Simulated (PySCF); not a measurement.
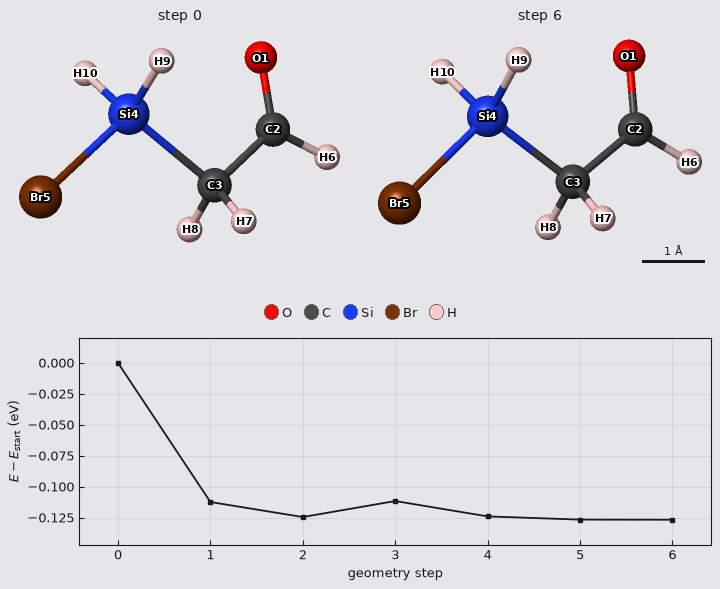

First and last geometry of a relaxation of C2H5BrOSi, with the history of the run. Style: ball-and-stick. Shown at a tilt.

The start comes from GFN2-xTB. Its atoms were then displaced at random by about 0.01 Å.

All numbers below come from PBE0-D3(BJ)/def2-SVP geometry optimisation, gas phase (PySCF). 

Q: What do the curves and the structures tell?

A: It converged. O1 moves most after the best rigid fit: 0.17 Å. Largest moves by element: O 0.17 Å, Br 0.10 Å, H 0.08 Å, C 0.06 Å, Si 0.04 Å. Among the contacts that change: O1–Si4 2.719 → 2.919 Å, C3–Si4 1.946 → 1.890 Å, Si4–H9 1.451 → 1.486 Å, Si4–Br5 2.202 → 2.237 Å. Bond angles that change, for instance: C2–C3–Si4 105.0° → 110.7°, H9–Si4–H10 115.8° → 111.7°, O1–C2–C3 120.6° → 122.9°. Over 6 geometry steps the energy falls by 0.127 eV.

```
step  E − E(0), eV
   0        0.0000
   1       -0.1124
   2       -0.1245
   3       -0.1116
   4       -0.1240
   5       -0.1266
   6       -0.1267
```

Timing: the PBE0-D3(BJ)/def2-SVP geometry optimisation behind this (10 atoms in its input) took 46 s on one thread of Arm Neoverse V1, with a peak memory of 0.49 GiB. The host was shared with other jobs, which can slow a run.
